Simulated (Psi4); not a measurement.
# BH3O2: geometry relaxation (part 1 of 4)

System: BH3O2, SMILES OBO.
Method: B3LYP/def2-TZVP, RKS, dispersion D3(BJ) (Psi4 1.11).

The geometry comes from this level: PBE0-D4/def2-TZVP.

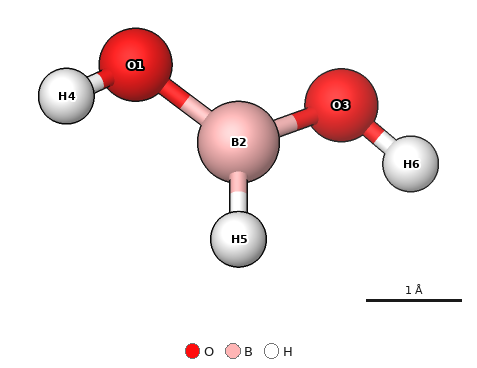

**Figure 1.** The starting structure (ball-and-stick view, seen at a tilt; atoms are numbered from 1 in the order of the input).

## Input (input.inp)
```
memory 1600 MB

molecule geom {
  O
  B 1 R2
  O 2 R3 1 A3
  H 1 R4 2 A4 3 D4
  H 2 R5 1 A5 4 D5
  H 3 R6 2 A6 5 D6

  R2 = 1.35636
  R3 = 1.356391
  A3 = 116.76545
  R4 = 0.957896
  A4 = 112.67634
  D4 = 179.9955
  R5 = 1.204481
  A5 = 121.61971
  D5 = 0.00163
  R6 = 0.957889
  A6 = 112.67528
  D6 = -0.00788
}

set globals {
  reference    rks
  geom_maxiter 60
}

opt("b3lyp-d3bj2b/def2-TZVP")
```

Hardware: 1 thread of Intel Xeon @ 2.50GHz (Skylake/Cascade Lake), 160 GiB of memory available, shared host.

Run as:
```bash
psi4 input.inp input.out -n 1
```

## Log
```
Psi4 1.11 release

gradient() will perform analytic gradient computation.

   => Loading Basis Set <=

    Name: DEF2-TZVP
    Role: ORBITAL
    Keyword: BASIS

   => B3LYP-D3(BJ): Empirical Dispersion <=

        s6 =       1.000000
        s8 =       1.988900
        a1 =       0.398100
        a2 =       4.421100

         ---------------------------------------------------------
                                   SCF
                              RKS Reference
                        1 Threads,   1525 MiB Core
         ---------------------------------------------------------

  ==> Geometry <==

    Molecular point group: c1
    Full point group: C1

    Geometry (in Angstrom), charge = 0, multiplicity = 1:

       Center              X                  Y                   Z               Mass
    ------------   -----------------  -----------------  -----------------  -----------------
         O            0.000003331896     0.404107581884    -1.107595728267    15.994914619570
         B            0.000003331896     0.404107581884     0.248764271733    11.009305360000
         O            0.000003331896    -0.806956350177     0.859600335944    15.994914619570
         H           -0.000066085372     1.287955697872    -1.476888633508     1.007825032230
         H           -0.000106403372     1.429779312819     0.880248212686     1.007825032230
         H            0.000030332461    -0.738633656387     1.815049625601     1.007825032230

  Running in c1 symmetry.

  Rotational constants: A =      2.30304  B =      0.33575  C =      0.29303 [cm^-1]
  Rotational constants: A =  69043.32890  B =  10065.47634  C =   8784.78687 [MHz]
  Nuclear repulsion =   66.705239613082028

  Charge       = 0
  Multiplicity = 1
  Electrons    = 24
  Nalpha       = 12
  Nbeta        = 12

  ==> Algorithm <==

  SCF Algorithm Type is DF.
  DIIS enabled.
  MOM disabled.
  Fractional occupation disabled.
  Guess Type is SAD.
  Energy threshold   = 1.00e-08
  Density threshold  = 1.00e-08
  Integral threshold = 1.00e-12

  ==> Primary Basis <==

  Basis Set: DEF2-TZVP
    Blend: DEF2-TZVP
    Number of shells: 45
    Number of basis functions: 111
    Number of Cartesian functions: 126
    Spherical Harmonics?: true
    Max angular momentum: 3

  ==> DFT Potential <==

   => LibXC <=

    Version 7.1.2

   => Composite Functional: B3LYP-D3BJ2B <=

    B3LYP-d3bj2b Hyb-GGA Exchange-Correlation Functional

    Deriv               =              1
    GGA                 =           TRUE
    Meta                =          FALSE

    Exchange Hybrid     =           TRUE
    MP2 Hybrid          =          FALSE

   => Exchange Functionals <=

    0.0800   Slater exchange
    0.7200         Becke 88

   => Exact (HF) Exchange <=

    0.2000               HF

   => Correlation Functionals <=

    0.1900   Vosko, Wilk & Nusair (VWN5_RPA)
    0.8100   Lee, Yang & Parr

   => LibXC Density Thresholds  <==

    XC_HYB_GGA_XC_B3LYP:  1.00E-15

   => Molecular Quadrature <=

    Radial Scheme          =       TREUTLER
    Pruning Scheme         =           NONE
    Nuclear Scheme         =       TREUTLER

    Blocking Scheme        =         OCTREE
    BS radius alpha        =              1
    Pruning alpha          =              1
    Radial Points          =             75
    Spherical Points       =            302
    Total Points           =         131323
    Total Blocks           =           1056
    Max Points             =            256
    Max Functions          =            110
    Weights Tolerance      =       1.00E-15

   => Loading Basis Set <=

    Name: (DEF2-TZVP AUX)
    Role: JKFIT
    Keyword: DF_BASIS_SCF

  ==> Integral Setup <==

  DFHelper Memory: AOs need 0.029 GiB; user supplied 0.765 GiB.
  SCF_SUBTYPE=INCORE selected. In-core MEM_DF algorithm will be used.
  Using in-core AOs.

  ==> MemDFJK: Density-Fitted J/K Matrices <==

    J tasked:                   Yes
    K tasked:                   Yes
    wK tasked:                   No
    Memory [MiB]:               783
    Algorithm:                 Core
    Schwarz Cutoff:           1E-12
    Mask sparsity (%):       0.4707
    Fitting Condition:        1E-10

   => Auxiliary Basis Set <=

  Basis Set: (DEF2-TZVP AUX)
    Blend: DEF2-UNIVERSAL-JKFIT
    Number of shells: 93
    Number of basis functions: 283
    Number of Cartesian functions: 335
    Spherical Harmonics?: true
    Max angular momentum: 4

  Cached 100.0% of DFT collocation blocks in 0.353 [GiB].

  Minimum eigenvalue in the overlap matrix is 5.4813852950E-04.
  Reciprocal condition number of the overlap matrix is 8.4474978752E-05.
    Using symmetric orthogonalization.

  ==> Pre-Iterations <==

  SCF Guess: Superposition of Atomic Densities via on-the-fly atomic UHF (no occupation information).

   -------------------------
    Irrep   Nso     Nmo
   -------------------------
     A        111     111
   -------------------------
    Total     111     111
   -------------------------

  ==> Iterations <==

                           Total Energy        Delta E     RMS |[F,P]|

   @DF-RKS iter SAD:  -176.60769912709506   -1.76608e+02   0.00000e+00
   @DF-RKS iter   1:  -176.96671138614184   -3.59012e-01   8.64134e-03 DIIS/ADIIS
   @DF-RKS iter   2:  -176.41029024427252    5.56421e-01   1.38609e-02 DIIS/ADIIS
   @DF-RKS iter   3:  -177.28833756628109   -8.78047e-01   7.40153e-04 DIIS/ADIIS
   @DF-RKS iter   4:  -177.29112301091772   -2.78544e-03   3.26454e-04 DIIS/ADIIS
   @DF-RKS iter   5:  -177.29171916412676   -5.96153e-04   4.56929e-05 DIIS
   @DF-RKS iter   6:  -177.29173068281332   -1.15187e-05   8.17674e-06 DIIS
   @DF-RKS iter   7:  -177.29173095515705   -2.72344e-07   6.60952e-07 DIIS
   @DF-RKS iter   8:  -177.29173095750326   -2.34621e-09   1.58895e-07 DIIS
   @DF-RKS iter   9:  -177.29173095752296   -1.96962e-11   1.55000e-07 DIIS
   @DF-RKS iter  10:  -177.29173095762283   -9.98739e-11   3.94548e-09 DIIS
  Energy and wave function converged.

  ==> Post-Iterations <==

   Electrons on quadrature grid:
      Ntotal   =   23.9999909865 ; deviation = -9.014e-06

    Orbital Energies [Eh]
    ---------------------

    Doubly Occupied:

       1A    -19.141827     2A    -19.141817     3A     -6.784202
       4A     -1.044949     5A     -1.018661     6A     -0.596332
       7A     -0.501670     8A     -0.472823     9A     -0.400530
      10A     -0.396681    11A     -0.332489    12A     -0.328410

    Virtual:

      13A      0.018893    14A      0.022775    15A      0.035465
      16A      0.091458    17A      0.113624    18A      0.145397
      19A      0.170078    20A      0.187936    21A      0.341872
      22A      0.350636    23A      0.352313    24A      0.370587
      25A      0.436422    26A      0.454325    27A      0.456021
      28A      0.492301    29A      0.497367    30A      0.523238
      31A      0.546846    32A      0.557743    33A      0.620869
      34A      0.700633    35A      0.710640    36A      0.736397
      37A      0.781077    38A      0.827269    39A      0.905652
      40A      0.925726    41A      1.055976    42A      1.151554
      43A      1.228340    44A      1.240956    45A      1.348861
      46A      1.536250    47A      1.585875    48A      1.614195
      49A      1.622723    50A      1.623308    51A      1.630227
      52A      1.752741    53A      1.776357    54A      1.796385
      55A      1.824000    56A      1.904176    57A      1.968868
      58A      2.035957    59A      2.054875    60A      2.081672
      61A      2.160894    62A      2.178959    63A      2.224858
      64A      2.303906    65A      2.342822    66A      2.372755
      67A      2.380377    68A      2.403890    69A      2.558626
      70A      2.565522    71A      2.601552    72A      2.694376
      73A      2.808343    74A      2.841324    75A      2.903314
      76A      2.907644    77A      2.956550    78A      3.044845
      79A      3.248977    80A      3.288235    81A      3.612213
      82A      3.685348    83A      4.018176    84A      4.049184
      85A      5.167774    86A      5.221974    87A      5.290887
      88A      5.310881    89A      5.367233    90A      5.434809
      91A      5.578135    92A      5.578316    93A      5.601219
      94A      5.627343    95A      5.873184    96A      5.934779
      97A      6.234289    98A      6.358961    99A      6.407593
     100A      6.459352   101A      6.638793   102A      6.653486
     103A      6.658226   104A      6.704021   105A      6.839465
     106A      6.898059   107A      7.192907   108A      7.195223
     109A     15.473161   110A     43.289584   111A     43.505356

    Final Occupation by Irrep:
              A
    DOCC [    12 ]
    NA   [    12 ]
    NB   [    12 ]

  @DF-RKS Final Energy:  -177.29173095762283

   => Energetics <=

    Nuclear Repulsion Energy =             66.7052396130820284
    One-Electron Energy =                -374.6182015097615476
    Two-Electron Energy =                 148.7854685602029292
    DFT Exchange-Correlation Energy =     -18.1605604500852493
    Empirical Dispersion Energy =          -0.0036771710609947
    VV10 Nonlocal Energy =                  0.0000000000000000
    Total Energy =                       -177.2917309576228320

Computation Completed

Properties will be evaluated at   0.000000,   0.000000,   0.000000 [a0]

Properties computed using the SCF density matrix

 Multipole Moments:

 ------------------------------------------------------------------------------------
     Multipole            Electronic (a.u.)      Nuclear  (a.u.)        Total (a.u.)
 ------------------------------------------------------------------------------------

 L = 1.  Multiply by 2.5417464519 to convert [e a0] to [Debye]
 Dipole X            :          0.0001339           -0.0001364           -0.0000025
 Dipole Y            :         -0.6972666            1.4680321            0.7707655
 Dipole Z            :         -0.4293922            0.9037944            0.4744023
 Magnitude           :                                                    0.9050619

 ------------------------------------------------------------------------------------

	total time  =          7 seconds =       0.12 minutes

         ------------------------------------------------------------
                                   SCF GRAD
         ------------------------------------------------------------

  ==> Geometry <==

    Molecular point group: c1
    Full point group: C1

    Geometry (in Angstrom), charge = 0, multiplicity = 1:

       Center              X                  Y                   Z               Mass
    ------------   -----------------  -----------------  -----------------  -----------------
         O            0.000003331896     0.404107581884    -1.107595728267    15.994914619570
         B            0.000003331896     0.404107581884     0.248764271733    11.009305360000
         O            0.000003331896    -0.806956350177     0.859600335944    15.994914619570
         H           -0.000066085372     1.287955697872    -1.476888633508     1.007825032230
         H           -0.000106403372     1.429779312819     0.880248212686     1.007825032230
         H            0.000030332461    -0.738633656387     1.815049625601     1.007825032230

  Nuclear repulsion =   66.705239613082043

  ==> Basis Set <==

  Basis Set: DEF2-TZVP
    Blend: DEF2-TZVP
    Number of shells: 45
    Number of basis functions: 111
    Number of Cartesian functions: 126
    Spherical Harmonics?: true
    Max angular momentum: 3

  ==> DFJKGrad: Density-Fitted SCF Gradients <==

    Gradient:                    1
    J tasked:                  Yes
    K tasked:                  Yes
    wK tasked:                  No
    Integrals threads:           1
    Memory [MiB]:             1144
    Schwarz Cutoff:          1E-12
    Fitting Condition:       1E-10

   => Auxiliary Basis Set <=

  Basis Set: (DEF2-TZVP AUX)
    Blend: DEF2-UNIVERSAL-JKFIT
    Number of shells: 93
    Number of basis functions: 283
    Number of Cartesian functions: 335
    Spherical Harmonics?: true
    Max angular momentum: 4

   => Molecular Quadrature <=

    Radial Scheme          =       TREUTLER
    Pruning Scheme         =           NONE
    Nuclear Scheme         =       TREUTLER

    Blocking Scheme        =         OCTREE
    BS radius alpha        =              1
    Pruning alpha          =              1
    Radial Points          =             75
    Spherical Points       =            302
    Total Points           =         131323
    Total Blocks           =           1056
    Max Points             =            256
    Max Functions          =            110
    Weights Tolerance      =       1.00E-15

  -Total Gradient:
     Atom            X                  Y                   Z
    ------   -----------------  -----------------  -----------------
       1       -0.000002135699     0.001059134891     0.001540094860
       2        0.000010267645    -0.003057660726    -0.001908477834
       3       -0.000004528723     0.001836469890     0.000270934124
       4       -0.000000482748    -0.002155267446     0.001938674043
       5       -0.000003992044     0.001623499572     0.001003684141
       6        0.000000788507     0.000759668416    -0.002804388056

	total time  =          2 seconds =       0.03 minutes

    			-----------------------------------------

    			 OPTKING 3.0: for geometry optimizations

    			        with contributions from

    			-----------------------------------------

	                            ===> Fragment 1 <==

	 Z (Atomic Numbers)          Masses                          Geom
	       8.000000            15.994915          0.00000630  0.76365265 -2.09305258
	       5.000000            11.009305          0.00000630  0.76365265  0.47009634
	       8.000000            15.994915          0.00000630 -1.52492650  1.62440921
	       1.000000             1.007825         -0.00012488  2.43388353 -2.79091504
	       1.000000             1.007825         -0.00020107  2.70189132  1.66342804
	       1.000000             1.007825          0.00005732 -1.39581532  3.42994670

	 - Coordinate -           - BOHR/RAD -       - ANG/DEG -
	 R(1,2)           =         2.563149           1.356360
	 R(1,4)           =         1.810161           0.957896
	 R(2,3)           =         2.563208           1.356391
	 R(2,5)           =         2.276139           1.204481
	 R(3,6)           =         1.810148           0.957889
	 B(1,2,3)         =         2.037942         116.765450
	 B(1,2,5)         =         2.122664         121.619710
	 B(2,1,4)         =         1.966573         112.676340
	 B(2,3,6)         =         1.966555         112.675280
	 B(3,2,5)         =         2.122579         121.614840
	 D(1,2,3,6)       =         3.141562         179.998250
	 D(3,2,1,4)       =         3.141514         179.995500
	 D(4,1,2,5)       =         0.000028           0.001630
	 D(5,2,3,6)       =        -0.000138          -0.007880

	        --- Internal Coordinate Step in ANG or DEG, aJ/ANG or AJ/DEG ---
	-------------------------------------------------------------------------------
	           Coordinate      Previous         Force          Change          New
	           ----------      --------        ------          ------        ------
	               R(1,2)       1.35636        0.02855        0.00341       1.35977
	               R(1,4)       0.95790        0.02260        0.00260       0.96049
	               R(2,3)       1.35639        0.02839        0.00340       1.35979
	               R(2,5)       1.20448       -0.01562       -0.00412       1.20036
	               R(3,6)       0.95789        0.02266        0.00260       0.96049
	             B(1,2,3)     116.76545        0.00006        0.19899     116.96444
	             B(1,2,5)     121.61971       -0.00003       -0.10093     121.51878
	             B(2,1,4)     112.67634        0.00013        0.61366     113.29000
	             B(2,3,6)     112.67528        0.00013        0.61356     113.28884
	             B(3,2,5)     121.61484       -0.00003       -0.09806     121.51678
	           D(1,2,3,6)     179.99825       -0.00000       -0.00775     179.99050
	           D(3,2,1,4)     179.99550        0.00000        0.01115     180.00665
	           D(4,1,2,5)       0.00163       -0.00000       -0.00827      -0.00664
	           D(5,2,3,6)      -0.00788        0.00000        0.01167       0.00379
	-------------------------------------------------------------------------------

	                                 ==> Convergence Check <==

	Measures of convergence in internal coordinates in au.

	Criteria marked as inactive (o), active & met (*), and active & unmet ( ).

	----------------------------------------------------------------------------------------------~
	   Step    Total Energy     Delta E     Max Force     RMS Force      Max Disp      RMS Disp   ~
	----------------------------------------------------------------------------------------------~
	  Convergence Criteria     1.00e-06 *    3.00e-04 *             o    1.20e-03 *             o~
	----------------------------------------------------------------------------------------------~
	     1    -177.29173096   -1.77e+02      3.47e-03      1.88e-03 o    1.07e-02      5.60e-03 o  ~
	----------------------------------------------------------------------------------------------

Next Geometry in Ang
	Fragment 1 (Ang)

	    O  -0.0000062308   0.4084892439  -1.1097570754
	    B  -0.0001185751   0.4061204752   0.2500154593
	    O   0.0000171117  -0.8069132236   0.8644813406
	    H  -0.0000083621   1.2913755347  -1.4879836608
	    H  -0.0000907719   1.4282966727   0.8793197417
	    H   0.0000746676  -0.7470085351   1.8231022787

    Structure for next step:
    Molecular point group: c1
    Full point group: C1

    Geometry (in Angstrom), charge = 0, multiplicity = 1:

    O
    B             1          R2
    O             2          R3      1          A3
    H             1          R4      2          A4      3          D4
    H             2          R5      1          A5      4          D5
    H             3          R6      2          A6      5          D6
```

The Psi4 run behind this (6 atoms in its input) took 32 s of wall time on one thread of Intel Xeon Platinum 8259CL (Skylake/Cascade Lake). The machine was shared with other jobs, which can slow a run.
